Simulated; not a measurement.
## Single-point calculation, with input and output: VIr (part 1 of 2)

System: VIr (P4/mmm, 2 atoms in the cell).
Method: DFT, PBE, PAW with the program's default frozen-core files, fully relativistic files with spin-orbit coupling.

It belongs to a series of runs on one base structure; here: spin-orbit coupling on, PAW files. Figures and captions count atoms from 1; the log counts them from 0 in places.

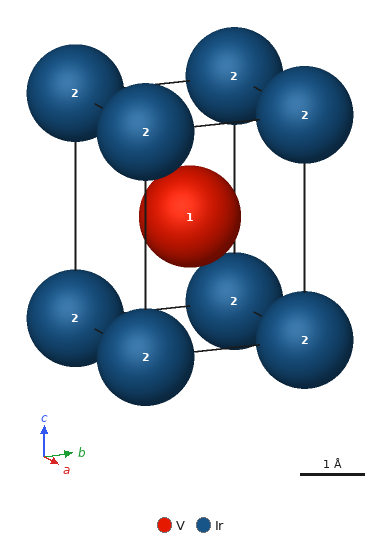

Figure 1. The structure (spheres-only view of the cell of the calculation, seen slightly off an axis; atoms are numbered from 1 in the order of the input).

### Input file
```yaml
crystal:
  lattice:
    - [2.7497554673, 0.0, 0.0]
    - [0.0, 2.7497554673, 0.0]
    - [0.0, 0.0, 3.6746787031]
  atoms:
    - { symbol: V, position: [0.5, 0.5, 0.5], spin: 1.5 }
    - { symbol: Ir, position: [0.0, 0.0, 0.0] }
magnetization:
  noncollinear: true
  spin_orbit: true
kpoints:
  mp_grid: { grid: [15, 15, 11] }
  band_path:
    path:
      - [0.0, 0.0, 0.0]
      - [0.0, 0.5, 0.0]
      - [0.5, 0.5, 0.0]
      - [0.0, 0.0, 0.0]
      - [0.0, 0.0, 0.5]
      - [0.0, 0.5, 0.5]
      - [0.5, 0.5, 0.5]
      - [0.0, 0.0, 0.5]
      - [0.0, 0.5, 0.0]
    npoints: 8
scf:
  occupations: { method: fermi_dirac, width: 0.05 }
hamiltonian:
  xc: pbe
  pseudopotentials: { kind: paw_fr }
output:
  forces: true
  stress: true
  eigenvalues: true
  write_density: true
  write_potential: true
  elf: true
  volumetric_format: npy
```

Launched with:
```bash
dft run input.yaml --threads 1 --pin off --max-ram 2048MiB --backend cpu --events-out ev --progress --plain --runs-dir out
```

### Log
```
Warning: output.stress: scf.convergence.dr2_threshold = 1e-7 eV (the SCF's general default) is looser than the 2e-10 eV advised for a printed stress (1e-10 eV for each atom of the cell: 2). What an SCF threshold leaves in a stress goes as its square root, and in the free energy as the threshold itself, and one threshold admits the most on a small cell: of the crystals measured, under no hybrid functional and no lock of the moments, on runs that ended without the residual-converged pass, on stresses that held no estimate of that error, the worst erred by over 100 MPa in a component at 1e-7 eV an atom and by under 5 at 1e-10. Set scf.convergence.dr2_threshold to 2e-10 eV or tighter. The threshold is an SCF's pass mark: one that does not reach it within its budget of iterations ends unconverged, or closes short of it on a stop that the run arms, and scf.convergence.dr2_threshold's page says what that costs each kind of run
Engine: dft, aarch64-unknown-linux-gnu
Pseudopotentials: kind: paw_fr
Pseudopotential: V, paw_fr, valence charge 13, recommended cutoff 420 eV (normal), V.paw#standard-fr
Pseudopotential: Ir, paw_fr, valence charge 17, recommended cutoff 420 eV (normal), Ir.paw#standard-fr
Functional definition: PBE
  parameter kappa = 0.804
  parameter beta = 0.06672455060314922
  exchange = pbe_x(kappa = kappa, mu = beta*pi^2/3)
  correlation = pbe_c(beta = beta)
Crystal: 2 atoms, lattice volume = 27.785 Å³
Basis set: ecut = 420 eV, 545 PW (Γ), exchange–correlation on 40×40×50 points (8 copies of the dense FFT grid, shifted against one another)
Bands: 38, of which v1, the nominal top of the filled ones, is band 30 counted from 1 (29 counted from 0)
Symmetry: 8 space group operations + 8 with time reversal
Magnetic group: BNS 123.345 (UNI 1005), of the structure as read, at distance tolerance 3.0e-5 Å
k-points: 216 of 2475 (time reversal used)
Projection manifold: j_resolved (fully-relativistic pseudo-atomic orbitals)
Non-local potential: V, projectors of the file, l = 0: 3, l = 1: 4, l = 2: 6, l = 3: 2
Non-local potential: Ir, projectors of the file, l = 0: 3, l = 1: 4, l = 2: 4, l = 3: 2
PAW form: soft (Blöchl's): semilocal exchange-correlation on the pseudo side does not see the compensation charge
PAW one-centre angular grid: V, 590 points (default); XC on 64 Gauss nodes
PAW one-centre angular grid: Ir, 590 points (default); XC on 64 Gauss nodes
Initial density: superposition of atomic densities (chi_scale 0.1, normalization cell)
Starting moments: Σ|m| = 1.5 μB on 1 of 2 sites
Initial wavefunctions: pseudopotential atomic-orbital guess
Functional: x = pbe(κ = 0.804, μ = 0.2195149727645171), c = pbe(β = 0.06672455060314922)
SCF iter   1: F=—  HF=-14880.906283 eV  |F-HF|=—  |Δ(HF+E_count)|=         —  Δρ=9.45e-2  dr2=1.42e0  dr2_m=5.68e-1  ethr=3.10e-3  |M|=7.49e-1 ∫|m|=8.74e-1 μB  |m|>n=0.0e0 m-floor=0.0e0 τ_xc=0.0e0 mc-row=0.0e0  β_m=0.30  ⟨swp⟩=6.5  Hψ=36434  notcnv=0  defer=5
preconditioner: auto → none  [metal: Δε(μ)=0.001 eV  Ē_g=5.393 eV  σ=0.050 eV  W_gap=0.01  n_scr=6 (ndim 8)  ℏωp=26.4 eV  f_vac=0.000  D(μ)=1.90/eV (n_scr^D=20)  sad-step TF]
SCF iter   2: F=—  HF=-14880.707052 eV  |F-HF|=—  |Δ(HF+E_count)|=   1.99e-1  Δρ=6.74e-2  dr2=5.29e-1  dr2_m=2.89e-1  ethr=3.10e-3  |M|=7.20e-1 ∫|m|=8.43e-1 μB  |m|>n=0.0e0 m-floor=0.0e0 τ_xc=4.5e-4 mc-row=0.0e0  β_m=0.30  ⟨swp⟩=2.0  Hψ=11643  notcnv=0  defer=215
SCF iter   3: F=—  HF=-14880.672835 eV  |F-HF|=—  |Δ(HF+E_count)|=   3.42e-2  Δρ=5.50e-2  dr2=7.26e-1  dr2_m=1.92e-1  ethr=1.76e-3  |M|=6.65e-1 ∫|m|=7.88e-1 μB  |m|>n=0.0e0 m-floor=0.0e0 τ_xc=6.5e-4 mc-row=0.0e0  β_m=0.30  ⟨swp⟩=2.1  Hψ=12588  notcnv=0  defer=215
SCF iter   4: F=—  HF=-14880.622963 eV  |F-HF|=—  |Δ(HF+E_count)|=   4.99e-2  Δρ=4.01e-2  dr2=1.07e-2  dr2_m=1.02e-1  ethr=1.76e-3  |M|=6.38e-1 ∫|m|=7.56e-1 μB  |m|>n=0.0e0 m-floor=0.0e0 τ_xc=8.4e-4 mc-row=0.0e0  β_m=0.30  ⟨swp⟩=2.0  Hψ=11387  notcnv=0  defer=196
SCF iter   5: F=—  HF=-14880.639812 eV  |F-HF|=—  |Δ(HF+E_count)|=   1.68e-2  Δρ=3.49e-2  dr2=1.32e-3  dr2_m=7.76e-2  ethr=3.57e-5  |M|=5.80e-1 ∫|m|=6.91e-1 μB  |m|>n=0.0e0 m-floor=0.0e0 τ_xc=9.2e-4 mc-row=0.0e0  β_m=0.30  ⟨swp⟩=2.2  Hψ=14092  notcnv=0  defer=195
SCF iter   6: F=—  HF=-14880.649844 eV  |F-HF|=—  |Δ(HF+E_count)|=   1.00e-2  Δρ=2.98e-2  dr2=4.09e-4  dr2_m=5.67e-2  ethr=4.41e-6  |M|=5.32e-1 ∫|m|=6.38e-1 μB  |m|>n=0.0e0 m-floor=0.0e0 τ_xc=9.5e-4 mc-row=0.0e0  β_m=0.30  ⟨swp⟩=2.1  Hψ=15396  notcnv=0  defer=195
SCF iter   7: F=—  HF=-14880.657588 eV  |F-HF|=—  |Δ(HF+E_count)|=   7.74e-3  Δρ=2.61e-2  dr2=3.56e-5  dr2_m=4.34e-2  ethr=1.36e-6  |M|=4.86e-1 ∫|m|=5.86e-1 μB  |m|>n=0.0e0 m-floor=0.0e0 τ_xc=9.4e-4 mc-row=0.0e0  β_m=0.30  ⟨swp⟩=2.1  Hψ=14377  notcnv=0  defer=195
SCF iter   8: F=—  HF=-14880.663527 eV  |F-HF|=—  |Δ(HF+E_count)|=   5.94e-3  Δρ=2.32e-2  dr2=5.41e-5  dr2_m=3.44e-2  ethr=1.19e-7  |M|=4.42e-1 ∫|m|=5.37e-1 μB  |m|>n=0.0e0 m-floor=0.0e0 τ_xc=9.1e-4 mc-row=0.0e0  β_m=0.30  ⟨swp⟩=2.1  Hψ=14556  notcnv=0  defer=195
SCF iter   9: F=—  HF=-14880.668370 eV  |F-HF|=—  |Δ(HF+E_count)|=   4.84e-3  Δρ=2.07e-2  dr2=2.19e-5  dr2_m=2.74e-2  ethr=1.19e-7  |M|=4.03e-1 ∫|m|=4.92e-1 μB  |m|>n=0.0e0 m-floor=0.0e0 τ_xc=8.6e-4 mc-row=0.0e0  β_m=0.30  ⟨swp⟩=2.0  Hψ=14188  notcnv=0  defer=195
SCF iter  10: F=—  HF=-14880.672392 eV  |F-HF|=—  |Δ(HF+E_count)|=   4.02e-3  Δρ=1.86e-2  dr2=2.25e-5  dr2_m=2.21e-2  ethr=7.29e-8  |M|=3.67e-1 ∫|m|=4.51e-1 μB  |m|>n=0.0e0 m-floor=0.0e0 τ_xc=7.9e-4 mc-row=0.0e0  β_m=0.30  ⟨swp⟩=2.1  Hψ=14404  notcnv=0  defer=195
SCF iter  11: F=—  HF=-14880.675763 eV  |F-HF|=—  |Δ(HF+E_count)|=   3.37e-3  Δρ=1.68e-2  dr2=3.36e-5  dr2_m=1.79e-2  ethr=7.29e-8  |M|=3.34e-1 ∫|m|=4.12e-1 μB  |m|>n=0.0e0 m-floor=0.0e0 τ_xc=7.2e-4 mc-row=0.0e0  β_m=0.30  ⟨swp⟩=2.1  Hψ=14293  notcnv=0  defer=190
SCF iter  12: F=—  HF=-14880.678605 eV  |F-HF|=—  |Δ(HF+E_count)|=   2.84e-3  Δρ=1.51e-2  dr2=1.30e-5  dr2_m=1.45e-2  ethr=7.29e-8  |M|=3.04e-1 ∫|m|=3.78e-1 μB  |m|>n=0.0e0 m-floor=0.0e0 τ_xc=6.5e-4 mc-row=0.0e0  β_m=0.30  ⟨swp⟩=2.0  Hψ=14494  notcnv=0  defer=189
SCF iter  13: F=—  HF=-14880.680973 eV  |F-HF|=—  |Δ(HF+E_count)|=   2.37e-3  Δρ=1.36e-2  dr2=9.14e-6  dr2_m=1.18e-2  ethr=4.33e-8  |M|=2.78e-1 ∫|m|=3.46e-1 μB  |m|>n=0.0e0 m-floor=0.0e0 τ_xc=5.8e-4 mc-row=0.0e0  β_m=0.30  ⟨swp⟩=2.1  Hψ=14559  notcnv=0  defer=181
Mixer restart at iter 13: flushing history
spin-set hold released at iteration 13 (site moments contracting): the magnetisation degrees of freedom join the quasi-Newton model from the next iteration; the mixer history was flushed
SCF iter  14: F=—  HF=-14880.682955 eV  |F-HF|=—  |Δ(HF+E_count)|=   1.98e-3  Δρ=1.23e-2  dr2=2.45e-5  dr2_m=9.61e-3  ethr=3.05e-8  |M|=2.54e-1 ∫|m|=3.17e-1 μB  |m|>n=0.0e0 m-floor=0.0e0 τ_xc=5.1e-4 mc-row=0.0e0  β_m=0.25  ⟨swp⟩=2.2  Hψ=14619  notcnv=0  defer=178
SCF iter  15: F=—  HF=-14880.690290 eV  |F-HF|=—  |Δ(HF+E_count)|=   7.34e-3  Δρ=8.01e-3  dr2=2.38e-2  dr2_m=4.09e-3  ethr=3.05e-8  |M|=1.73e-1 ∫|m|=2.18e-1 μB  |m|>n=0.0e0 m-floor=0.0e0 τ_xc=3.0e-4 mc-row=0.0e0  β_m=0.35  ⟨swp⟩=3.4  Hψ=19624  notcnv=0  defer=178
SCF iter  16: F=—  HF=-14880.692660 eV  |F-HF|=—  |Δ(HF+E_count)|=   2.37e-3  Δρ=1.23e-3  dr2=3.00e-4  dr2_m=9.94e-5  ethr=3.05e-8  |M|=3.67e-2 ∫|m|=4.78e-2 μB  |m|>n=0.0e0 m-floor=0.0e0 τ_xc=4.8e-5 mc-row=0.0e0  β_m=0.42  ⟨swp⟩=3.5  Hψ=20249  notcnv=0  defer=187
SCF iter  17: F=—  HF=-14880.692760 eV  |F-HF|=—  |Δ(HF+E_count)|=   1.00e-4  Δρ=9.41e-4  dr2=2.78e-6  dr2_m=5.81e-5  ethr=3.05e-8  |M|=3.22e-2 ∫|m|=4.08e-2 μB  |m|>n=0.0e0 m-floor=0.0e0 τ_xc=3.3e-5 mc-row=0.0e0  β_m=0.71  ⟨swp⟩=2.0  Hψ=15271  notcnv=0  defer=186
SCF iter  18: F=—  HF=-14880.692975 eV  |F-HF|=—  |Δ(HF+E_count)|=   2.15e-4  Δρ=2.67e-4  dr2=1.47e-5  dr2_m=4.75e-6  ethr=9.28e-9  |M|=9.40e-3 ∫|m|=1.03e-2 μB  |m|>n=0.0e0 m-floor=0.0e0 τ_xc=3.1e-6 mc-row=0.0e0  β_m=0.64  ⟨swp⟩=3.0  Hψ=17436  notcnv=0  defer=186
SCF iter  19: F=—  HF=-14880.692986 eV  |F-HF|=—  |Δ(HF+E_count)|=   1.16e-5  Δρ=1.23e-4  dr2=4.08e-7  dr2_m=1.02e-6  ethr=9.28e-9  |M|=2.72e-3 ∫|m|=2.92e-3 μB  |m|>n=0.0e0 m-floor=0.0e0 τ_xc=4.3e-7 mc-row=0.0e0  β_m=0.82  ⟨swp⟩=2.0  Hψ=14688  notcnv=0  defer=186
SCF iter  20: F=—  HF=-14880.692989 eV  |F-HF|=—  |Δ(HF+E_count)|=   3.04e-6  Δρ=4.37e-5  dr2=3.01e-7  dr2_m=1.25e-7  ethr=1.36e-9  |M|=5.96e-6 ∫|m|=6.87e-4 μB  |m|>n=0.0e0 m-floor=0.0e0 τ_xc=2.1e-8 mc-row=0.0e0  β_m=0.79  ⟨swp⟩=2.0  Hψ=14376  notcnv=0  defer=186
SCF iter  21: F=—  HF=-14880.692990 eV  |F-HF|=—  |Δ(HF+E_count)|=   8.10e-8  Δρ=1.75e-5  dr2=3.39e-8  dr2_m=1.97e-8  ethr=3.33e-10  |M|=1.10e-4 ∫|m|=3.80e-4 μB  |m|>n=0.0e0 m-floor=0.0e0 τ_xc=2.3e-9 mc-row=0.0e0  β_m=0.89  ⟨swp⟩=7.3  Hψ=50414  notcnv=0
SCF iter  22: F=—  HF=-14880.692990 eV  |F-HF|=—  |Δ(HF+E_count)|=   1.28e-8  Δρ=6.39e-6  dr2=4.26e-9  dr2_m=2.64e-9  ethr=1.13e-10  |M|=8.93e-5 ∫|m|=1.01e-4 μB  |m|>n=0.0e0 m-floor=0.0e0 τ_xc=3.1e-10 mc-row=0.0e0  β_m=0.93  ⟨swp⟩=6.4  Hψ=38890  notcnv=0
SCF iter  23: F=—  HF=-14880.692990 eV  |F-HF|=—  |Δ(HF+E_count)|=   1.83e-9  Δρ=2.19e-6  dr2=1.35e-9  dr2_m=2.90e-10  ethr=1.42e-11  |M|=5.94e-5 ∫|m|=6.09e-5 μB  |m|>n=0.0e0 m-floor=0.0e0 τ_xc=8.0e-11 mc-row=0.0e0  β_m=0.85  ⟨swp⟩=6.0  Hψ=38115  notcnv=0
SCF iter  24: F=—  HF=-14880.692990 eV  |F-HF|=—  |Δ(HF+E_count)|=  7.66e-10  Δρ=3.41e-6  dr2=4.90e-9  dr2_m=4.37e-11  ethr=4.51e-12  |M|=6.25e-6 ∫|m|=1.57e-5 μB  |m|>n=0.0e0 m-floor=0.0e0 τ_xc=9.0e-12 mc-row=0.0e0  β_m=0.67  ⟨swp⟩=6.0  Hψ=34055  notcnv=0  recentre
SCF iter  25: F=—  HF=-14880.692990 eV  |F-HF|=—  |Δ(HF+E_count)|=  2.46e-10  Δρ=2.00e-6  dr2=1.89e-9  dr2_m=3.33e-11  ethr=4.51e-12  |M|=7.56e-6 ∫|m|=8.49e-6 μB  |m|>n=0.0e0 m-floor=0.0e0 τ_xc=3.0e-12 mc-row=0.0e0  β_m=0.53  ⟨swp⟩=5.6  Hψ=32564  notcnv=0
SCF iter  26: F=-14880.692990 eV  HF=-14880.692990 eV  |F-HF|=0.00e0  |Δ(HF+E_count)|=  1.44e-10  Δρ=3.10e-7  dr2=8.07e-12  dr2_m=6.42e-12  ethr=4.51e-12  |M|=6.07e-6 ∫|m|=9.80e-6 μB  |m|>n=0.0e0 m-floor=0.0e0 τ_xc=9.3e-13 mc-row=0.0e0  ⟨swp⟩=5.0  Hψ=31852  notcnv=0
WARN: the starting moments were not kept: the SCF closed with an absolute magnetisation of 9.7e-6 μB, where they sum to 1.5 μB in size (1 site). That is at most 0.1 of that sum. Measured as dr2_m measures the in/out step, that magnetisation stands 4.0e-11 eV from none, at or under the dr2_threshold of 1.0e-7 eV: it is no larger than a step whose dr2_m would equal this threshold. The system may hold no moment; this SCF shows only that its start led to no more than that. To try another start: raise the starting moments (crystal.atoms[].spin, magnetization.per_species, magnetization.initial_magnetization, or on a non-collinear deck that types none of these the spinor_matrix: blocks that start its atoms; where the total moment is fixed, keep their sum and leave initial_magnetization as it is; typed ones take the place of any that the run laid by itself, positive ones on a crystal's lanthanoids without a Hubbard term where scf.initial_density.shell_occupations: [] is typed) or, if the notice of its spin-set hold's release reads "site moments contracting" or "site moments show no strong build", lengthen the hold (scf.mixing.spin_hold: { on: { confirm: 4 } }). Each may lead to a state that holds a moment. A second SCF, from the converged charge density, with the starting moments and any scf.initial_density.shell_occupations laid on it anew, would have followed, and was not run: the deck does not ask for one (magnetization.retry_lost_moments is false, the default). To let it run, set magnetization.retry_lost_moments: true and run the deck again, where that key's refused combinations let it; where memory then withholds it, that run's warning says so.
SCF 1 converged in 26 iterations: F = -14880.692990 eV  dr2 = 8.07e-12
  greatest PAW one-centre occupation: 1.000 electrons in one spin orbital (limit 2), on the Ir atom at site 1 (counted from 0), in its partial waves of l = 0
```

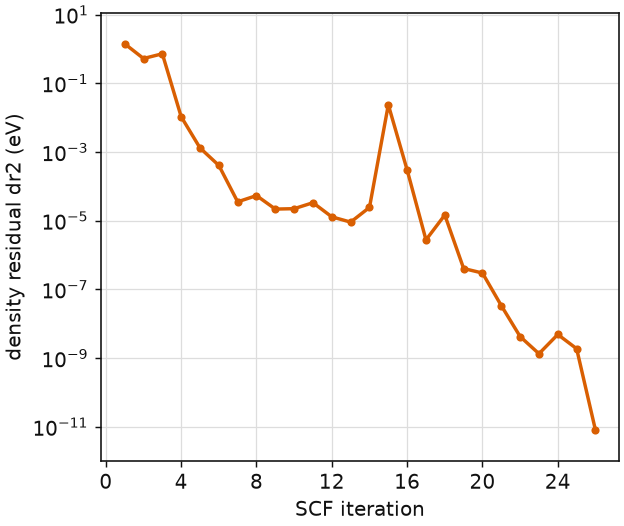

Figure 2. Convergence of the self-consistent field: density residual dr2 against the SCF iteration. The residual falls unevenly and jumps up by a factor of two or more 4 times on the way down.

Time and hardware: the run behind this (2 atoms in its input) needed 3.8 min of wall time on one thread of Arm Neoverse V1, with a peak memory of 0.7 GiB. The host was shared, and the program was a development build.
